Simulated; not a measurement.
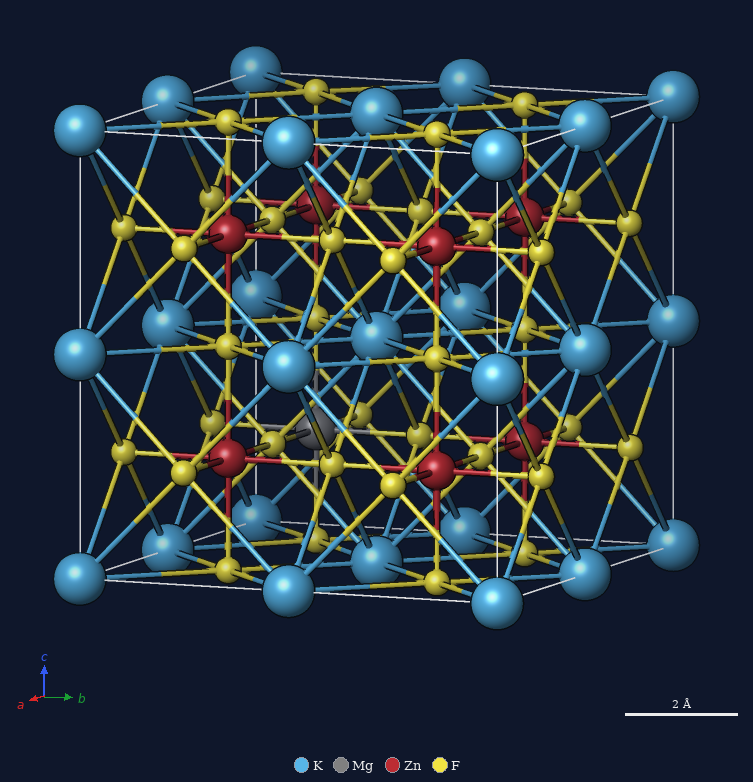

The structure (ball-and-stick view of the cell of the calculation, seen slightly off an axis).

## K$_{8}$MgZn$_{7}$F$_{24}$: single-point calculation

The run: single-point calculation of K$_{8}$MgZn$_{7}$F$_{24}$ (defect cell, 40 atoms in the cell). Method and program: DFT, HSE06, PAW, plane waves (unnamed code).

Output
```
Pseudopotentials: kind: paw
Functional definition: HSE06
  parameter a = 0.25
  parameter omega = 0.11/bohr
  exchange = pbe_x - a*pbe_x_sr(omega) + a*exact_x_sr(omega)
  correlation = pbe_c
Crystal: 40 atoms, lattice volume = 532.332 Å³
Basis set: ecut = 420 eV, 10395 PW (Γ), exchange–correlation on 120×120×120 points (8 copies of the dense FFT grid, shifted against one another)
Bands: 207, of which v1, the nominal top of the filled ones, is band 167 counted from 1 (166 counted from 0)
Symmetry: 1 space group operations
k-points: 1
Non-local potential: K, projectors of the file, l = 0: 3, l = 1: 2, l = 2: 2
Non-local potential: Mg, projectors of the file, l = 0: 3, l = 1: 2, l = 2: 1
Non-local potential: Zn, projectors of the file, l = 0: 2, l = 1: 2, l = 2: 3, l = 3: 1
Non-local potential: F, projectors of the file, l = 0: 2, l = 1: 2, l = 2: 1
PAW form: soft (Blöchl's): semilocal exchange-correlation on the pseudo side does not see the compensation charge
PAW frozen core: K, regenerated for the run's functional, and the local potential with it (the file was generated under x = pbe(κ = 0.804, μ = 0.2195149727645171), c = pbe(β = 0.06672455060314922))
PAW frozen core: Mg, regenerated for the run's functional, and the local potential with it (the file was generated under x = pbe(κ = 0.804, μ = 0.2195149727645171), c = pbe(β = 0.06672455060314922))
PAW frozen core: Zn, regenerated for the run's functional, and the local potential with it (the file was generated under x = pbe(κ = 0.804, μ = 0.2195149727645171), c = pbe(β = 0.06672455060314922))
PAW frozen core: F, regenerated for the run's functional, and the local potential with it (the file was generated under x = pbe(κ = 0.804, μ = 0.2195149727645171), c = pbe(β = 0.06672455060314922))
PAW one-centre angular grid: K, 110 points (default); XC on 64 Gauss nodes
PAW one-centre angular grid: Mg, 110 points (default); XC on 96 Gauss nodes
PAW one-centre angular grid: Zn, 590 points (default); XC on 64 Gauss nodes
PAW one-centre angular grid: F, 110 points (default); XC on 64 Gauss nodes
Initial density: superposition of atomic densities (neutral atoms: chi_scale 0, normalization atom), corrected by the library's trained network
Initial wavefunctions: pseudopotential atomic-orbital guess
Functional: x = pbe(κ = 0.804, μ = 0.2195149727645171), c = pbe(β = 0.06672455060314922), warm-up for x = pbe(κ = 0.804, μ = 0.2195149727645171) + 0.25 (exact − pbe) at short range (hse, ω = 0.20786987370883472 Å⁻¹), c = pbe(β = 0.06672455060314922); HSE06 as pw.x's `hse` composes it (authors' and Libxc's form: `xc: wpbeh`)
SCF iter   1: F=—  HF=-56898.625104 eV  |F-HF|=—  |Δ(HF+E_count)|=         —  Δρ=1.21e-3  dr2=5.83e-3  ethr=1.77e-3  ⟨swp⟩=18.0  Hψ=1123  notcnv=0
preconditioner: auto → none  [insulator: Δε(μ)=5.178 eV  Ē_g=17.421 eV  σ=0.010 eV  W_gap=1.00  n_scr=146 (ndim 8)  ℏωp=29.1 eV  f_vac=0.045  D(μ)=0.00/eV (n_scr^D=0)]
SCF iter   2: F=-56898.627010 eV  HF=-56898.628363 eV  |F-HF|=1.35e-3  |Δ(HF+E_count)|=   3.26e-3  Δρ=8.14e-4  dr2=2.03e-3  ethr=1.75e-6  ⟨swp⟩=9.0  Hψ=834  notcnv=0  defer=6
SCF 1 stopped early in 2 iterations: F = -56898.627010 eV  dr2 = 2.03e-3
  greatest PAW one-centre occupation: 1.000 electrons in one spin orbital (limit 2), on the Mg atom at site 8 (counted from 0), in its partial waves of l = 0
Initial density: handed on by an earlier stage of this run
Initial wavefunctions: those handed on with the density
Functional: x = pbe(κ = 0.804, μ = 0.2195149727645171) + 0.25 (exact − pbe) at short range (hse, ω = 0.20786987370883472 Å⁻¹), c = pbe(β = 0.06672455060314922); HSE06 as pw.x's `hse` composes it (authors' and Libxc's form: `xc: wpbeh`)
Exchange kernel: α = 0.2500, screened, ω = 0.2079 Å⁻¹, Wigner–Seitz truncation, v(0) = 786.8020 eV·Å³, q-mesh 1×1×1, nearest image of the exchange supercell L = 8.10 Å, pair-density grid 40×40×40, without the augmentation charges, whose exchange is taken in its separable form (sized by the pseudopotential files, 54×54×54 at the most)
Frozen-core exchange: fock
SCF iter   1: F=—  HF=-56903.806275 eV  |F-HF|=—  |Δ(HF+E_count)|=         —  Δρ=1.47e-2  dr2=7.43e-1  ethr=6.07e-6  ⟨swp⟩=11.0  Hψ=1021  notcnv=0
preconditioner: auto → none  [insulator: Δε(μ)=7.808 eV  Ē_g=20.506 eV  σ=0.010 eV  W_gap=1.00  n_scr=146 (ndim 8)  ℏωp=29.1 eV  f_vac=0.044  D(μ)=0.00/eV (n_scr^D=0)]
SCF iter   2: F=—  HF=-56903.571849 eV  |F-HF|=—  |Δ(HF+E_count)|=   2.34e-1  Δρ=5.28e-3  dr2=5.16e-2  ethr=6.07e-6  ⟨swp⟩=6.0  Hψ=791  notcnv=0
SCF iter   3: F=—  HF=-56903.686162 eV  |F-HF|=—  |Δ(HF+E_count)|=   1.14e-1  Δρ=3.51e-3  dr2=3.20e-2  ethr=6.07e-6  ⟨swp⟩=5.0  Hψ=698  notcnv=0
SCF iter   4: F=—  HF=-56903.679519 eV  |F-HF|=—  |Δ(HF+E_count)|=   6.64e-3  Δρ=1.24e-3  dr2=4.59e-3  ethr=6.07e-6  ⟨swp⟩=3.0  Hψ=476  notcnv=0
iter 5 solved again at ethr=1.58e-8 eV; its pass at ethr=9.85e-7 eV (dr2=5.26e-5 eV) is discarded
SCF iter   5: F=—  HF=-56903.679088 eV  |F-HF|=—  |Δ(HF+E_count)|=   4.31e-4  Δρ=1.39e-4  dr2=4.83e-4  ethr=1.58e-8  ⟨swp⟩=4.0  Hψ=979  notcnv=0
eigensolver tolerance schedule: the retry pair's looser diagonalisation over-reported the residual by 0.28 of it (diagonalisation noise at 0.29 of the residual, at the tolerance the schedule requests for it); recorded, not acted on — ethr = c·dr2/N_el stays at c = 1.0e-1
SCF iter   6: F=—  HF=-56903.683259 eV  |F-HF|=—  |Δ(HF+E_count)|=   4.17e-3  Δρ=4.95e-4  dr2=7.02e-4  ethr=1.23e-8  ⟨swp⟩=5.0  Hψ=761  notcnv=0
SCF iter   7: F=-56903.682973 eV  HF=-56903.682962 eV  |F-HF|=1.11e-5  |Δ(HF+E_count)|=   2.97e-4  Δρ=6.43e-5  dr2=2.11e-5  ethr=1.23e-8  ⟨swp⟩=4.0  Hψ=612  notcnv=0
SCF 2 stopped early in 7 iterations: F = -56903.682973 eV  dr2 = 2.11e-5
  Residual-converged pass: ⟨swp⟩=3.0  Hψ=538  notcnv=0  max |occ|·‖R‖ = 3.6e-6 eV (tolerance 6.7e-6 eV)  dr2=2.12e-5  dr2_onsite=3.39e-6  max |Δocc| = 0.0e0
hybrid outer 1: dexx = +1.413e-1 eV, tail = 4.36e-4 eV
SCF iter   1: F=—  HF=-56903.680119 eV  |F-HF|=—  |Δ(HF+E_count)|=         —  Δρ=4.26e-5  dr2=4.02e-6  ethr=6.52e-7  ⟨swp⟩=10.0  Hψ=509  notcnv=0
preconditioner: auto → none  [insulator: Δε(μ)=7.664 eV  Ē_g=20.356 eV  σ=0.010 eV  W_gap=1.00  n_scr=146 (ndim 8)  ℏωp=29.1 eV  f_vac=0.059  D(μ)=0.00/eV (n_scr^D=0)]
SCF iter   2: F=—  HF=-56903.680130 eV  |F-HF|=—  |Δ(HF+E_count)|=   1.10e-5  Δρ=2.75e-5  dr2=2.14e-6  ethr=1.01e-9  ⟨swp⟩=7.0  Hψ=726  notcnv=0
SCF iter   3: F=—  HF=-56903.680130 eV  |F-HF|=—  |Δ(HF+E_count)|=   4.64e-7  Δρ=9.95e-6  dr2=1.23e-7  ethr=5.95e-10  ⟨swp⟩=4.0  Hψ=460  notcnv=0
SCF iter   4: F=—  HF=-56903.680130 eV  |F-HF|=—  |Δ(HF+E_count)|=   5.96e-7  Δρ=5.92e-6  dr2=9.37e-8  ethr=2.63e-11  ⟨swp⟩=8.0  Hψ=731  notcnv=0
SCF iter   5: F=-56903.680130 eV  HF=-56903.680130 eV  |F-HF|=1.13e-8  |Δ(HF+E_count)|=   2.74e-8  Δρ=1.97e-6  dr2=1.27e-8  ethr=2.63e-11  ⟨swp⟩=4.0  Hψ=524  notcnv=0
SCF 3 converged in 5 iterations: F = -56903.680130 eV  dr2 = 1.27e-8
  Residual-converged pass: ⟨swp⟩=2.0  Hψ=374  notcnv=0  max |occ|·‖R‖ = 1.9e-6 eV (tolerance 2.0e-6 eV)  dr2=1.28e-8  dr2_onsite=1.48e-9  max |Δocc| = 0.0e0
```

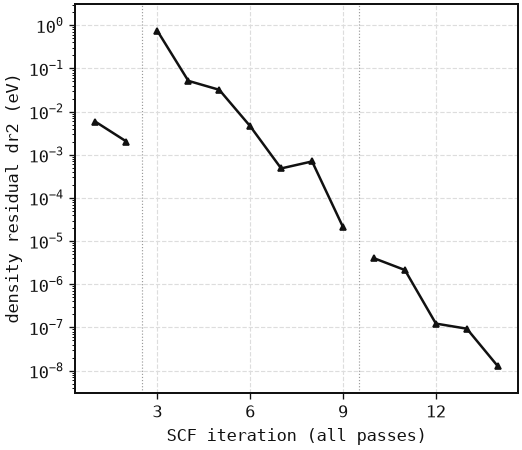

Convergence of the self-consistent field: density residual dr2 against the SCF iteration. The run starts with a semilocal functional; after that each stretch between dotted lines is one SCF of the hybrid functional between two exact rebuilds of the exchange operator by the outer loop. Early passes are stopped at a loose threshold. The passes take 2, 7 and 5 iterations.

```
hybrid outer 2: dexx = +5.952e-6 eV, tail = 9.97e-8 eV, Δε = 3.70e-3 eV (about 7.24e-5 eV left of the loop's levels), ΔF = 1.93e-3 eV/Å (tail 3.47e-4)
NSCF: frozen V_eff on 1 k-points
hybrid SCF converged: 2 outer / 12 inner (+2 warm-up), last move |dexx| = 5.95e-6 eV, tail = 9.97e-8 eV
Stability not checked: this state was not tested for a lower state beside it, because the functional holds exact exchange (a hybrid, or Hartree-Fock), whose exchange loop this test does not read (fock_operator; see scf.lower_state_search)
Free energy (F): -56903.680130 eV
Harris-Foulkes:  -56903.680130 eV  (|F-HF|=1.13e-8)
Internal energy: -56903.680130 eV  (E = F + TS)
E sigma→0 (E₀):  -56903.680130 eV
Fermi energy:    5.830869 eV
--- Per-component energies (eV) ---
  E_band       = -2312.369182
  E_kinetic    = 8045.139871
  E_local      = -32313.715952  (includes V_loc(G=0)·N_el)
  E_nonlocal   = 6326.340302
  E_hartree    = 12701.574065
  E_xc         = -3179.136381
  E_vxc        = -3313.253029  (∫ρ·V_xc dr)
  E_exx        = -1181.185973  (= α·E_x^exact, valence–valence)
  E_paw        = -23882.558600  (= ΣΔE_a)
  E_vpaw       = -4097.702432  (= ΣTr[D̂ρ^β])
  E_aug_tail   = 0.046695  (compensation charges beyond the density's cutoff)
  E_ewald      = -23422.780172
  E_core_change = 2.596017  (= ΣΔE_core)
  E_smearing   = -0.000000  (= −TS)
  E_closure    = -0.000001  (closes the sum)
  Σ components = -56903.680130   (vs F -56903.680130, Δ=0.00e0)
--- Forces (eV/Å), atoms counted from 1 ---
  atom   1  K      0.01284114     0.00688947     0.00673183
  atom   2  K      0.00929256     0.00506333    -0.00738617
  atom   3  K      0.00984045    -0.00717354     0.00691190
  atom   4  K      0.00551311    -0.00579426    -0.00828629
  atom   5  K     -0.01535918     0.00750084     0.00602275
  atom   6  K     -0.00975928     0.00638174    -0.00745693
  atom   7  K     -0.01035726    -0.00754939     0.00984504
  atom   8  K     -0.00478312    -0.00689440    -0.00902160
  atom   9  Mg    -0.00135221     0.00156121    -0.00291959
  atom  10  Zn    -0.00104603     0.00204546    -0.00255343
  atom  11  Zn     0.00140238     0.00029752    -0.00097063
  atom  12  Zn     0.00091502     0.00356776    -0.00325632
  atom  13  Zn    -0.00072301    -0.00234397     0.00202960
  atom  14  Zn    -0.00110376     0.00159276    -0.00234228
  atom  15  Zn     0.00161654     0.00084352    -0.00027634
  atom  16  Zn    -0.00016049     0.00110888     0.00027865
  atom  17  F      0.00004074     0.00248935     0.09087936
  atom  18  F     -0.00082435     0.00148983    -0.08605238
  atom  19  F     -0.00170082    -0.00032278     0.00957866
  atom  20  F      0.00066516    -0.00097449    -0.00714444
  atom  21  F     -0.00012688    -0.00068787     0.00721132
  atom  22  F     -0.00006266     0.00020935    -0.00557928
  atom  23  F      0.00093814    -0.00047514    -0.00241310
  atom  24  F      0.00017086     0.00047628     0.00376924
  atom  25  F      0.08820355     0.00306874     0.00009280
  atom  26  F      0.00919206     0.00095452    -0.00090020
  atom  27  F      0.00510452    -0.00034367     0.00162486
  atom  28  F     -0.00311364    -0.00308093    -0.00073730
  atom  29  F     -0.08819765    -0.00234319     0.00067940
  atom  30  F     -0.00749404    -0.00131749     0.00197077
  atom  31  F     -0.00478470     0.00083216    -0.00206465
  atom  32  F      0.00084740    -0.00197391     0.00154118
  atom  33  F     -0.00092022     0.08989004     0.00276177
  atom  34  F      0.00436773     0.00595737    -0.00042979
  atom  35  F     -0.00036136    -0.09062069     0.00229679
  atom  36  F      0.00006771    -0.00875216    -0.00134470
  atom  37  F      0.00037608     0.00694835    -0.00199165
  atom  38  F      0.00079615    -0.00428736    -0.00185895
  atom  39  F      0.00224059    -0.00644274     0.00022815
  atom  40  F     -0.00226415     0.00222619     0.00051563
  max |Σ_I F_I| component: 6.29e-5 eV/Å
--- Band table (eV) ---
  k-point 0: bands = ["-73.6099", "-38.5294", "-38.5290", "-38.5289", "-26.0067", "-25.9916", "-25.9912", "-25.9909", "-25.9796", "-25.9791", "-25.9789", "-25.9700", "-20.5949", "-20.4855", "-20.4850", "-20.4391", "-20.3449", "-20.3443", "-20.3081", "-20.2267", "-20.1831", "-20.1822", "-20.1817", "-20.1680", "-20.1677", "-20.1560", "-20.1315", "-20.1312", "-20.0675", "-20.0660", "-20.0594", "-20.0093", "-20.0079", "-20.0060", "-19.9223", "-19.9210", "-8.2853", "-8.2852", "-8.2334", "-8.2262",
      "-8.2254", "-8.2252", "-8.2025", "-8.2020", "-8.2007", "-8.1734", "-8.1732", "-8.1711", "-8.1643", "-8.1643", "-8.1456", "-8.1446", "-8.1444", "-8.1172", "-8.1031", "-8.1030", "-8.1019", "-8.1012", "-8.1012", "-8.0999", "-3.4119", "-3.3980", "-3.3974", "-3.3872", "-3.3766", "-3.3761", "-3.3653", "-3.3639", "-3.3632", "-3.0109", "-2.6794", "-2.6782", "-2.4758", "-2.4575", "-2.4570", "-2.3809", "-2.3798", "-2.3768", "-2.3611", "-2.3239",
      "-2.3230", "-2.2160", "-2.2083", "-2.2081", "-2.1999", "-2.1995", "-2.1501", "-2.1312", "-2.1303", "-2.1051", "-2.0774", "-2.0323", "-2.0216", "-2.0209", "-1.9908", "-1.9900", "-1.9618", "-1.9611", "-1.9182", "-1.8067", "-1.8063", "-1.7526", "-1.5131", "-0.9952", "-0.9939", "-0.6580", "-0.6568", "-0.5704", "-0.3344", "-0.2860", "-0.2851", "-0.2073", "-0.2060", "-0.1185", "-0.1176", "-0.0819", "-0.0183", "0.0685", "0.0692", "0.1256",
      "0.1271", "0.1300", "0.1304", "0.1555", "0.1787", "0.1802", "0.1951", "0.1957", "0.2081", "0.2276", "0.2279", "0.2314", "0.3119", "0.3259", "0.3265", "0.4605", "0.4734", "0.4816", "0.4823", "0.4880", "0.4883", "0.5267", "0.5615", "0.5619", "0.5758", "0.6442", "0.6453", "0.6924", "0.7034", "0.7036", "0.7388", "0.7708", "0.7714", "0.7919", "0.7930", "0.8403", "0.8989", "0.8999", "0.9352", "0.9924",
      "0.9926", "1.2126", "1.6816", "1.6830", "1.9765", "1.9777", "1.9983", "9.6613", "11.1926", "11.1933", "11.5785", "12.3531", "12.3539", "12.7370", "13.2453", "13.7796", "13.7808", "13.8968", "13.8974", "13.9328", "13.9341", "13.9366", "14.4475", "14.4489", "14.5629", "14.5910", "14.5915", "14.5935", "14.7739", "14.8529", "14.8532", "14.8956", "15.4411", "15.4415", "15.4976", "15.7764", "15.8158", "15.8160", "16.0083", "16.0137",
      "16.0145", "16.0941", "16.1099", "16.1109", "16.1890", "16.2268", "16.2535"]
--- Löwdin populations: 40 sites ---
  site symbol       q [e]
     0      K      8.1734
     1      K      8.1734
     2      K      8.1734
     3      K      8.1734
     4      K      8.1734
     5      K      8.1734
     6      K      8.1734
     7      K      8.1734
     8     Mg      8.3089
     9     Zn     10.3907
    10     Zn     10.3907
    11     Zn     10.3906
    12     Zn     10.3907
    13     Zn     10.3906
    14     Zn     10.3906
    15     Zn     10.3908
    16      F      7.7744
    17      F      7.7745
    18      F      7.7550
    19      F      7.7550
    20      F      7.7550
    21      F      7.7550
    22      F      7.7551
    23      F      7.7551
    24      F      7.7745
    25      F      7.7550
    26      F      7.7550
    27      F      7.7551
    28      F      7.7745
    29      F      7.7550
    30      F      7.7550
    31      F      7.7551
    32      F      7.7745
    33      F      7.7550
    34      F      7.7745
    35      F      7.7550
    36      F      7.7550
    37      F      7.7551
    38      F      7.7550
    39      F      7.7551
  spilling = 0.003987 (of n_electrons = 334.000000)
```

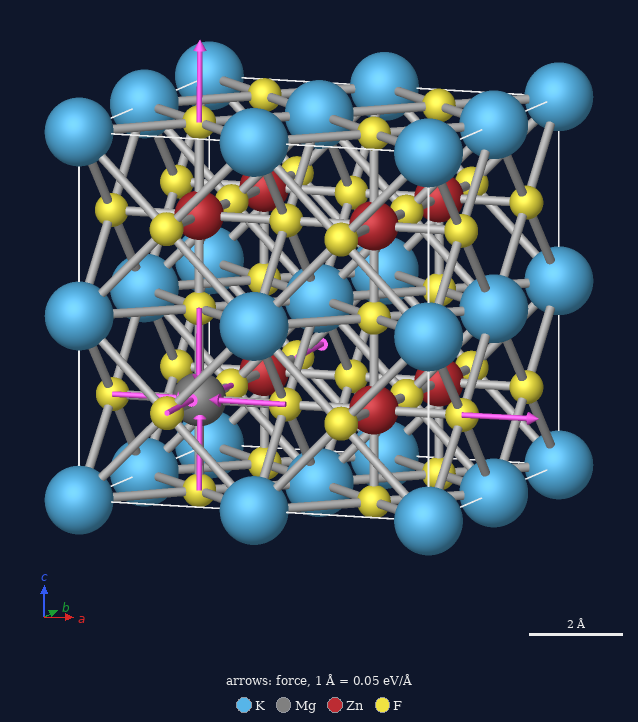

Forces on the atoms as pink arrows (ball-and-stick view of the cell of the calculation, seen slightly off an axis); the smallest are left out. The largest act on F17, F18, F25, F29, F33, F35 (0.09 eV/Å). Atoms are counted from 1 in the order of the input and aren't labelled in the picture. 

The run was set up as follows.

Input
```yaml
crystal:
  lattice:
    - [8.104526, 0.000000, 0.000000]
    - [0.000000, 8.104526, 0.000000]
    - [0.000000, 0.000000, 8.104526]
  atoms:
    - { symbol: K, position: [0.000380, 0.999561, 0.999893] }
    - { symbol: K, position: [0.000555, 0.999670, 0.500095] }
    - { symbol: K, position: [0.000547, 0.499810, 0.999879] }
    - { symbol: K, position: [0.000762, 0.499721, 0.500147] }
    - { symbol: K, position: [0.501269, 0.999525, 0.999931] }
    - { symbol: K, position: [0.500950, 0.999594, 0.500103] }
    - { symbol: K, position: [0.500983, 0.499835, 0.999701] }
    - { symbol: K, position: [0.500677, 0.499790, 0.500154] }
    - { symbol: Mg, position: [0.250804, 0.249593, 0.249918] }
    - { symbol: Zn, position: [0.250762, 0.249592, 0.750024] }
    - { symbol: Zn, position: [0.250702, 0.749660, 0.249953] }
    - { symbol: Zn, position: [0.250720, 0.749678, 0.750030] }
    - { symbol: Zn, position: [0.750760, 0.249746, 0.249960] }
    - { symbol: Zn, position: [0.750777, 0.249714, 0.749961] }
    - { symbol: Zn, position: [0.750682, 0.749647, 0.250017] }
    - { symbol: Zn, position: [0.750762, 0.749698, 0.749936] }
    - { symbol: F, position: [0.250880, 0.249573, 0.002574] }
    - { symbol: F, position: [0.250707, 0.249552, 0.497246] }
    - { symbol: F, position: [0.251472, 0.749713, 0.000043] }
    - { symbol: F, position: [0.250053, 0.749603, 0.499867] }
    - { symbol: F, position: [0.750772, 0.249757, 0.000092] }
    - { symbol: F, position: [0.750778, 0.249695, 0.499814] }
    - { symbol: F, position: [0.750049, 0.749717, 0.000030] }
    - { symbol: F, position: [0.751356, 0.749677, 0.499918] }
    - { symbol: F, position: [0.003435, 0.249390, 0.249985] }
    - { symbol: F, position: [0.000840, 0.249573, 0.750041] }
    - { symbol: F, position: [0.000843, 0.749912, 0.249267] }
    - { symbol: F, position: [0.000756, 0.749970, 0.750627] }
    - { symbol: F, position: [0.498102, 0.249905, 0.249854] }
    - { symbol: F, position: [0.500659, 0.249908, 0.749764] }
    - { symbol: F, position: [0.500569, 0.749366, 0.250702] }
    - { symbol: F, position: [0.500736, 0.749696, 0.749261] }
    - { symbol: F, position: [0.251098, 0.002279, 0.249917] }
    - { symbol: F, position: [0.250646, 0.999811, 0.749966] }
    - { symbol: F, position: [0.250433, 0.496986, 0.249738] }
    - { symbol: F, position: [0.250604, 0.499545, 0.750002] }
    - { symbol: F, position: [0.750502, 0.999813, 0.250067] }
    - { symbol: F, position: [0.750564, 0.999790, 0.750098] }
    - { symbol: F, position: [0.750841, 0.499559, 0.249946] }
    - { symbol: F, position: [0.751007, 0.499678, 0.749950] }
  symmetry: { detect: false }
kpoints:
  mp_grid: { grid: [1, 1, 1], shift: [0.25, 0.25, 0.25] }
hamiltonian:
  xc: hse06
scf:
  occupations: { method: fermi_dirac, width: 0.01 }
output:
  forces: true
  eigenvalues: true
  populations: true
  eigenstates: { kpoints: [[0.25, 0.25, 0.25]], e_range: [-6.0, 6.0], localisation: true }
```

Run as:
```bash
dft run in.yaml --threads 8 --pin off --max-ram 13300MiB --runs-dir r --events-out ev --progress --plain
```

Results in brief

- outcome: converged
- electrons treated: 334
- free energy: −56903.6801 eV
- Fermi energy: 5.831 eV
- largest force (length of the vector): 0.091 eV/Å
- hardware: 8 threads of Intel Xeon, 14 GiB of memory available, shared host
- wall time: 49 s (CPU time 5.8 min)
- peak memory: 2.4 GiB

The k-point mesh is coarse for a cell of this size, so the results may not be converged.
